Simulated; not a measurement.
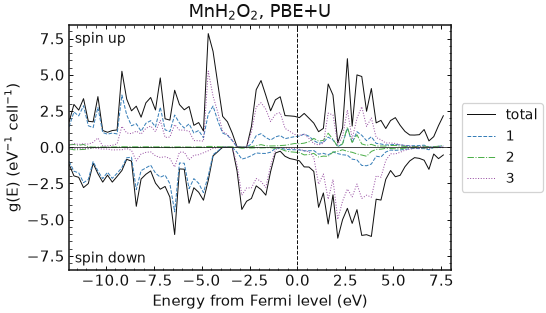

Density of states. Energies are counted from the Fermi level. The partial curves are projected on Löwdin-orthogonalised atomic shells. Spin-down states are drawn negative.

Structure: MnH₂O₂, space group Cmcm, 20 atoms in the cell, a structure borrowed from another compound.

Computed with an electronic-structure code: DFT with PBE, PAW plane waves, Ueff = 3.65 eV on Mn d, spin-polarised, 6×2×5 k mesh, 420 eV cutoff.

Q: Assign each number in the legend. The candidates: H 1s, Mn 3d, O 2p.

A: 1 is O 2p; 2 is H 1s; 3 is Mn 3d.

Q: Metal or insulator, and how many states lie at the Fermi level?

A: It is a metal. The density of states at the Fermi level is about 3 per eV and cell (mean within 0.25 eV), or 0.15 per atom.

The structure was built from a prototype or by substitution, so it need not be a known phase. The atoms aren't at rest in this cell (largest force 5.1 eV/Å), so the relaxed material can differ. Some starting moments didn't survive the run. The cell is at 95 GPa in this functional.

Timing: the run behind this (20 atoms in its input) took 1.9 min of wall time on 4 threads (processor not recorded). The program was a development build.
